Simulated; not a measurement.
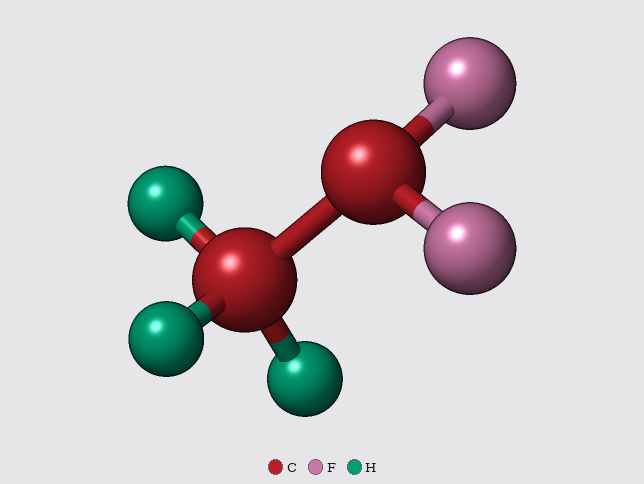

Simulated data, not a measurement (program: the program).

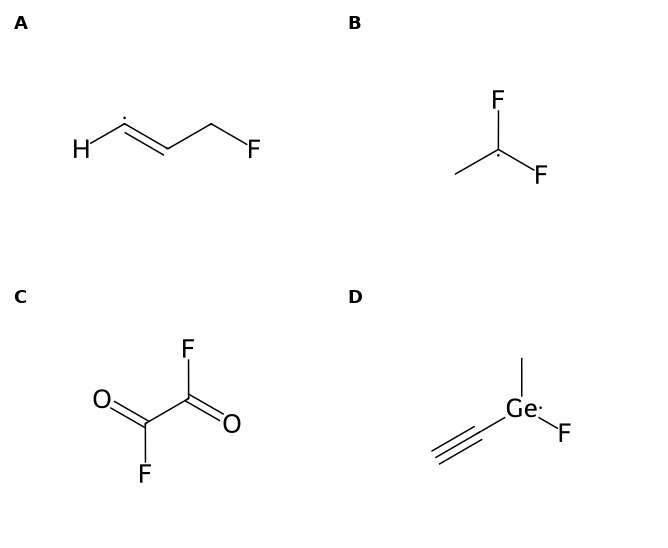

Question: Which structural formula matches the 3D model?

Answer: B, `C[C](F)F`.

Run times: 4 timed runs behind this took 12 to 39 s of wall time each, on 2 threads of AMD EPYC 7R13, plus one NVIDIA H100 GPU for 2 of the runs. Shared hosts and GPUs; development build.
